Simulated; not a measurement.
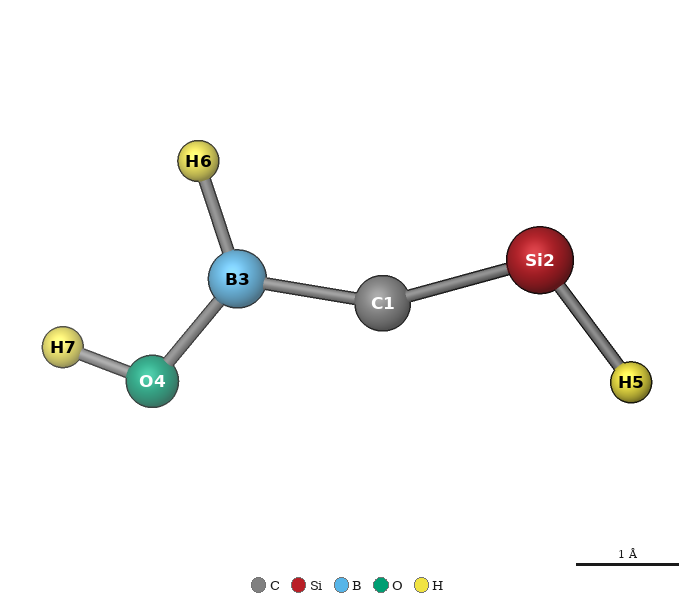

Orthographic view. Atoms fade into the background with distance from the viewer. The computed structure is the end point of a PBE-D4/def2-SVP optimisation. No frequency run is at hand to confirm it as a minimum.

Give the geometry as a Z-matrix, atoms in numerical order, with these reference atoms: 2 to 1; 3 to 1, 2; 4 to 3, 1, 2; 5 to 2, 1, 3; 6 to 3, 4, 1; 7 to 4, 3, 6.

```
C  
Si   1   1.694
B    1   1.509   2   156.1
O    3   1.370   1   122.6   2  -179.8
H    2   1.512   1   111.7   3   179.8
H    3   1.229   4   121.2   1   180.0
H    4   0.973   3   111.3   6     0.0
```

Timing: the calculation behind this (7 atoms in its input) took 4.8 s (wall time) on 2 threads of AMD EPYC 9R45. The host was shared with other jobs. The program was a development build.
